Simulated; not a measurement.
## Single-point calculation of Ga$_{48}$N$_{48}$O (part 1 of 2)

- system: Ga$_{48}$N$_{48}$O (defect cell, 97 atoms in the cell)
- method: DFT, r2SCAN, PAW, plane waves

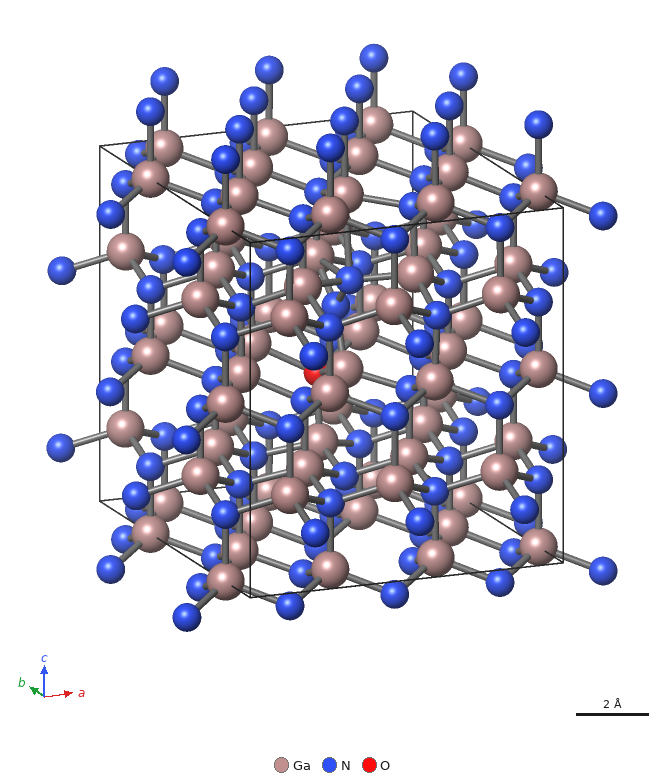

*The structure (ball-and-stick view of the cell of the calculation, seen slightly off an axis; bonded neighbours outside the cell are drawn too). An atom can appear more than once, as a periodic image.*

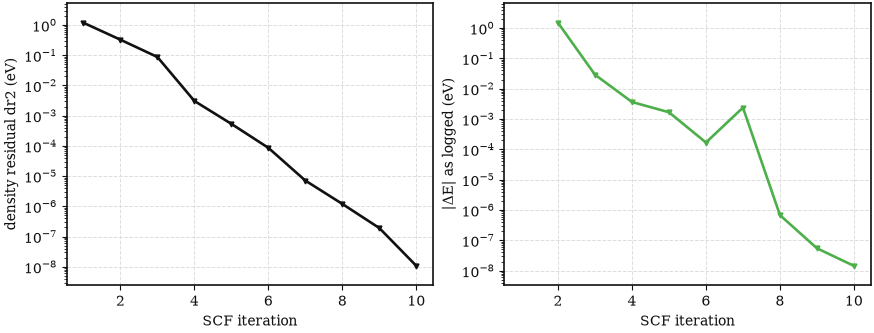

*Convergence of the self-consistent field: density residual dr2 and size of the energy change against the SCF iteration.*

The residual falls at every step.

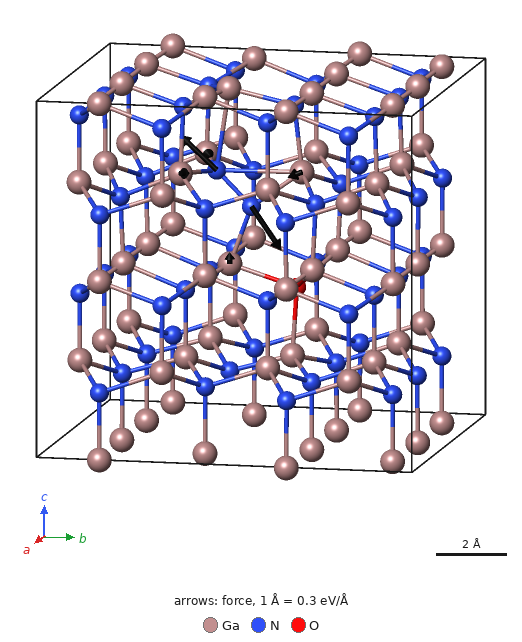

*Forces on the atoms as black arrows (ball-and-stick view of the cell of the calculation, seen slightly off an axis); the smallest are left out.*

The largest act on N96 (0.46 eV/Å); N60 (0.44 eV/Å); Ga18 (0.14 eV/Å). Atoms are counted from 1 in the order of the input and aren't labelled in the picture. 

These pictures come from the run below.

Input file
```yaml
crystal:
  lattice:
    - [9.548238, 0.000000, 0.000000]
    - [0.000000, 11.025355, 0.000000]
    - [0.000000, 0.000000, 10.371236]
  atoms:
    - { symbol: Ga, position: [0.167417, 0.083350, 0.250137] }
    - { symbol: Ga, position: [0.164138, 0.081620, 0.749952] }
    - { symbol: Ga, position: [0.001868, 0.333821, 0.252246] }
    - { symbol: Ga, position: [0.001950, 0.335480, 0.749645] }
    - { symbol: Ga, position: [0.501847, 0.082611, 0.250942] }
    - { symbol: Ga, position: [0.501898, 0.086042, 0.748493] }
    - { symbol: Ga, position: [0.335513, 0.332884, 0.241914] }
    - { symbol: Ga, position: [0.323113, 0.320702, 0.758483] }
    - { symbol: Ga, position: [0.168440, 0.583463, 0.248882] }
    - { symbol: Ga, position: [0.171143, 0.583000, 0.748768] }
    - { symbol: Ga, position: [0.001867, 0.832747, 0.249606] }
    - { symbol: Ga, position: [0.001830, 0.830112, 0.749095] }
    - { symbol: Ga, position: [0.836281, 0.083385, 0.250108] }
    - { symbol: Ga, position: [0.839699, 0.081777, 0.749951] }
    - { symbol: Ga, position: [0.668180, 0.332915, 0.241950] }
    - { symbol: Ga, position: [0.680639, 0.320725, 0.758519] }
    - { symbol: Ga, position: [0.501891, 0.584234, 0.230878] }
    - { symbol: Ga, position: [0.502002, 0.609779, 0.745725] }
    - { symbol: Ga, position: [0.335068, 0.834498, 0.248446] }
    - { symbol: Ga, position: [0.331859, 0.842654, 0.750389] }
    - { symbol: Ga, position: [0.835362, 0.583433, 0.248923] }
    - { symbol: Ga, position: [0.832845, 0.583015, 0.748821] }
    - { symbol: Ga, position: [0.668698, 0.834496, 0.248452] }
    - { symbol: Ga, position: [0.672022, 0.842709, 0.750369] }
    - { symbol: Ga, position: [0.001915, 0.167900, 0.500339] }
    - { symbol: Ga, position: [0.001942, 0.167765, 0.999937] }
    - { symbol: Ga, position: [0.334661, 0.166450, 0.498543] }
    - { symbol: Ga, position: [0.333737, 0.162718, 0.002422] }
    - { symbol: Ga, position: [0.171990, 0.415976, 0.500182] }
    - { symbol: Ga, position: [0.166303, 0.416920, 0.002042] }
    - { symbol: Ga, position: [0.001928, 0.665719, 0.500013] }
    - { symbol: Ga, position: [0.001963, 0.665719, 0.998734] }
    - { symbol: Ga, position: [0.669134, 0.166488, 0.498517] }
    - { symbol: Ga, position: [0.670129, 0.162745, 0.002431] }
    - { symbol: Ga, position: [0.501880, 0.417724, 0.480451] }
    - { symbol: Ga, position: [0.501934, 0.415088, 0.972844] }
    - { symbol: Ga, position: [0.329601, 0.670999, 0.501420] }
    - { symbol: Ga, position: [0.333801, 0.668786, 0.996286] }
    - { symbol: Ga, position: [0.167365, 0.917522, 0.499272] }
    - { symbol: Ga, position: [0.166670, 0.916576, 0.000238] }
    - { symbol: Ga, position: [0.831903, 0.415936, 0.500256] }
    - { symbol: Ga, position: [0.837535, 0.416906, 0.002060] }
    - { symbol: Ga, position: [0.674340, 0.670989, 0.501443] }
    - { symbol: Ga, position: [0.670161, 0.668820, 0.996330] }
    - { symbol: Ga, position: [0.501920, 0.917794, 0.500321] }
    - { symbol: Ga, position: [0.501943, 0.917878, 0.999155] }
    - { symbol: Ga, position: [0.836442, 0.917588, 0.499248] }
    - { symbol: Ga, position: [0.837185, 0.916604, 0.000241] }
    - { symbol: N, position: [0.001895, 0.167807, 0.188277] }
    - { symbol: N, position: [0.001955, 0.169263, 0.688176] }
    - { symbol: N, position: [0.335184, 0.163878, 0.189256] }
    - { symbol: N, position: [0.330021, 0.159290, 0.685948] }
    - { symbol: N, position: [0.166879, 0.417672, 0.189264] }
    - { symbol: N, position: [0.170616, 0.416058, 0.688088] }
    - { symbol: N, position: [0.001936, 0.666467, 0.187488] }
    - { symbol: N, position: [0.002012, 0.663569, 0.687428] }
    - { symbol: N, position: [0.668574, 0.163905, 0.189261] }
    - { symbol: N, position: [0.673815, 0.159385, 0.685922] }
    - { symbol: N, position: [0.501909, 0.417330, 0.179844] }
    - { symbol: N, position: [0.501873, 0.382676, 0.741706] }
    - { symbol: N, position: [0.333486, 0.668284, 0.185245] }
    - { symbol: N, position: [0.327813, 0.680215, 0.686749] }
    - { symbol: N, position: [0.167655, 0.916687, 0.188226] }
    - { symbol: N, position: [0.163582, 0.917707, 0.686694] }
    - { symbol: N, position: [0.836960, 0.417660, 0.189301] }
    - { symbol: N, position: [0.833311, 0.416039, 0.688222] }
    - { symbol: N, position: [0.670443, 0.668278, 0.185308] }
    - { symbol: N, position: [0.676225, 0.680232, 0.686750] }
    - { symbol: N, position: [0.501930, 0.916602, 0.187367] }
    - { symbol: N, position: [0.501949, 0.919205, 0.687966] }
    - { symbol: N, position: [0.836184, 0.916706, 0.188220] }
    - { symbol: N, position: [0.840235, 0.917925, 0.686665] }
    - { symbol: N, position: [0.167300, 0.083533, 0.437574] }
    - { symbol: N, position: [0.166452, 0.081937, 0.938168] }
    - { symbol: N, position: [0.001821, 0.334869, 0.440038] }
    - { symbol: N, position: [0.001869, 0.333992, 0.937701] }
    - { symbol: N, position: [0.501816, 0.083455, 0.438456] }
    - { symbol: N, position: [0.501843, 0.084079, 0.937180] }
    - { symbol: N, position: [0.334519, 0.331994, 0.431030] }
    - { symbol: N, position: [0.326325, 0.327642, 0.946621] }
    - { symbol: N, position: [0.170248, 0.583048, 0.437319] }
    - { symbol: N, position: [0.168861, 0.582888, 0.936999] }
    - { symbol: N, position: [0.001799, 0.832076, 0.437592] }
    - { symbol: N, position: [0.001836, 0.831662, 0.937440] }
    - { symbol: N, position: [0.836330, 0.083589, 0.437530] }
    - { symbol: N, position: [0.837211, 0.081980, 0.938173] }
    - { symbol: N, position: [0.669144, 0.332030, 0.431063] }
    - { symbol: N, position: [0.677424, 0.327661, 0.946612] }
    - { symbol: N, position: [0.501913, 0.589543, 0.932783] }
    - { symbol: N, position: [0.335440, 0.834711, 0.436488] }
    - { symbol: N, position: [0.334230, 0.836171, 0.938050] }
    - { symbol: N, position: [0.833512, 0.582967, 0.437391] }
    - { symbol: N, position: [0.834931, 0.582904, 0.937044] }
    - { symbol: N, position: [0.668216, 0.834693, 0.436491] }
    - { symbol: N, position: [0.669474, 0.836205, 0.938043] }
    - { symbol: N, position: [0.501878, 0.475027, 0.643612] }
    - { symbol: O, position: [0.501857, 0.595882, 0.422182] }
  symmetry: { detect: false }
kpoints:
  mp_grid: { grid: [1, 1, 1], shift: [0.25, 0.25, 0.25] }
hamiltonian:
  xc: r2scan
scf:
  occupations: { method: fermi_dirac, width: 0.01 }
output:
  forces: true
  eigenvalues: true
  populations: true
  eigenstates: { kpoints: [[0.25, 0.25, 0.25]], e_range: [-6.0, 6.0], localisation: true }
  write_density: true
  write_potential: true
  elf: true
  volumetric_format: npy
```

Launch command:
```bash
dft run in.yaml --threads 4 --pin off --max-ram 42750MiB --runs-dir r --events-out ev --progress --plain --backend cuda --devices 0, --max-vram 37GiB
```

The program's output
```
Pseudopotentials: kind: paw
Functional definition: r2SCAN
  parameter k0 = 0.174
  parameter k1 = 0.065
  parameter a1 = 4.9479
  exchange = r2scan_x(k0 = k0, k1 = k1, a1 = a1)
  correlation = r2scan_c
Crystal: 97 atoms, lattice volume = 1091.808 Å³
Basis set: ecut = 500 eV, 27775 PW (Γ), exchange–correlation on 288×324×320 points (64 copies of the dense FFT grid, shifted against one another)
Bands: 532, of which v1, the nominal top of the filled ones, is band 435 counted from 1 (434 counted from 0)
Symmetry: 1 space group operations
k-points: 1
Non-local potential: Ga, projectors of the file, l = 0: 2, l = 1: 2, l = 2: 3, l = 3: 1
Non-local potential: N, projectors of the file, l = 0: 2, l = 1: 2, l = 2: 1
Non-local potential: O, projectors of the file, l = 0: 2, l = 1: 2, l = 2: 1
PAW form: soft (Blöchl's): semilocal exchange-correlation on the pseudo side does not see the compensation charge
PAW frozen core: Ga, regenerated for the run's functional (the file was generated under x = pbe(κ = 0.804, μ = 0.2195149727645171), c = pbe(β = 0.06672455060314922))
PAW frozen core: N, regenerated for the run's functional (the file was generated under x = pbe(κ = 0.804, μ = 0.2195149727645171), c = pbe(β = 0.06672455060314922))
PAW frozen core: O, regenerated for the run's functional (the file was generated under x = pbe(κ = 0.804, μ = 0.2195149727645171), c = pbe(β = 0.06672455060314922))
PAW one-centre angular grid: Ga, 590 points (default); XC on 160 Gauss nodes
PAW one-centre angular grid: N, 302 points (default); XC on 160 Gauss nodes
PAW one-centre angular grid: O, 302 points (default); XC on 160 Gauss nodes
Initial density: superposition of atomic densities (neutral atoms: chi_scale 0, normalization atom), corrected by the library's trained network
Initial wavefunctions: pseudopotential atomic-orbital guess
Functional: x = r2scan, c = r2scan; τ floored in thin density (d = 2e-4 eV/Å³)
SCF iter   1: F=—  HF=-201028.571651 eV  |F-HF|=—  |Δ(HF+E_count)|=         —  Δρ=1.34e-2  dr2=1.19e0  dr2_τ=4.87e0  ethr=1.77e-3  ⟨swp⟩=6.0  Hψ=2098  notcnv=0  defer=49
preconditioner: auto → Resta (q_TF=auto, 2.627 Å⁻¹)  ε∞=4.5  [insulator: Δε(μ)=2.174 eV  Ē_g=17.680 eV  σ=0.010 eV  W_gap=1.00  n_scr=330 (ndim 8)  ℏωp=33.1 eV  f_vac=0.008  D(μ)=0.00/eV (n_scr^D=0)  ε∞_Penn≈4.5]
SCF iter   2: F=—  HF=-201030.057572 eV  |F-HF|=—  |Δ(HF+E_count)|=    1.49e0  Δρ=6.25e-3  dr2=3.27e-1  dr2_τ=1.34e-2  ethr=1.37e-4  ⟨swp⟩=3.0  Hψ=1057  notcnv=0  defer=92
SCF iter   3: F=—  HF=-201030.028673 eV  |F-HF|=—  |Δ(HF+E_count)|=   2.89e-2  Δρ=3.85e-3  dr2=8.75e-2  dr2_τ=2.84e-3  ethr=3.75e-5  ⟨swp⟩=3.0  Hψ=880  notcnv=0  defer=92
SCF iter   4: F=—  HF=-201030.025037 eV  |F-HF|=—  |Δ(HF+E_count)|=   3.64e-3  Δρ=4.97e-4  dr2=3.07e-3  dr2_τ=7.87e-4  ethr=1.01e-5  ⟨swp⟩=3.0  Hψ=880  notcnv=0  defer=92
SCF iter   5: F=—  HF=-201030.023369 eV  |F-HF|=—  |Δ(HF+E_count)|=   1.67e-3  Δρ=2.41e-4  dr2=5.35e-4  dr2_τ=5.75e-5  ethr=3.53e-7  ⟨swp⟩=3.0  Hψ=1048  notcnv=0  defer=92
SCF iter   6: F=—  HF=-201030.023537 eV  |F-HF|=—  |Δ(HF+E_count)|=   1.68e-4  Δρ=9.81e-5  dr2=8.62e-5  dr2_τ=1.14e-5  ethr=6.15e-8  ⟨swp⟩=2.0  Hψ=875  notcnv=0  defer=92
SCF iter   7: F=—  HF=-201030.025920 eV  |F-HF|=—  |Δ(HF+E_count)|=   2.38e-3  Δρ=2.54e-5  dr2=7.11e-6  dr2_τ=6.79e-7  ethr=9.91e-9  ⟨swp⟩=2.0  Hψ=875  notcnv=0  defer=92
SCF iter   8: F=—  HF=-201030.025921 eV  |F-HF|=—  |Δ(HF+E_count)|=   6.79e-7  Δρ=1.14e-5  dr2=1.20e-6  dr2_τ=1.54e-7  ethr=8.17e-10  ⟨swp⟩=2.0  Hψ=875  notcnv=0  defer=92
SCF iter   9: F=—  HF=-201030.025921 eV  |F-HF|=—  |Δ(HF+E_count)|=   5.48e-8  Δρ=3.95e-6  dr2=1.91e-7  dr2_τ=1.15e-8  ethr=1.38e-10  ⟨swp⟩=2.0  Hψ=875  notcnv=0  defer=92
SCF iter  10: F=-201030.025921 eV  HF=-201030.025921 eV  |F-HF|=2.79e-9  |Δ(HF+E_count)|=   1.44e-8  Δρ=9.83e-7  dr2=1.07e-8  dr2_τ=7.96e-10  ethr=1.15e-11  ⟨swp⟩=18.0  Hψ=5241  notcnv=0
SCF 1 converged in 10 iterations: F = -201030.025921 eV  dr2 = 1.07e-8
  greatest PAW one-centre occupation: 0.996 electrons in one spin orbital (limit 2), on the Ga atom at site 35 (counted from 0), in its partial waves of l = 2
NSCF: frozen V_eff on 1 k-points
SCF converged after 10 iterations
Free energy (F): -201030.025921 eV
Harris-Foulkes:  -201030.025921 eV  (|F-HF|=2.79e-9)
Internal energy: -201030.025921 eV  (E = F + TS)
E sigma→0 (E₀):  -201030.025921 eV
Fermi energy:    12.018080 eV
```

The r2SCAN single point behind this (97 atoms in its input) needed 10 s (wall time) on one NVIDIA H100 GPU, with 4 threads of AMD EPYC 7R13. The host was shared with other jobs. The program was a development build.
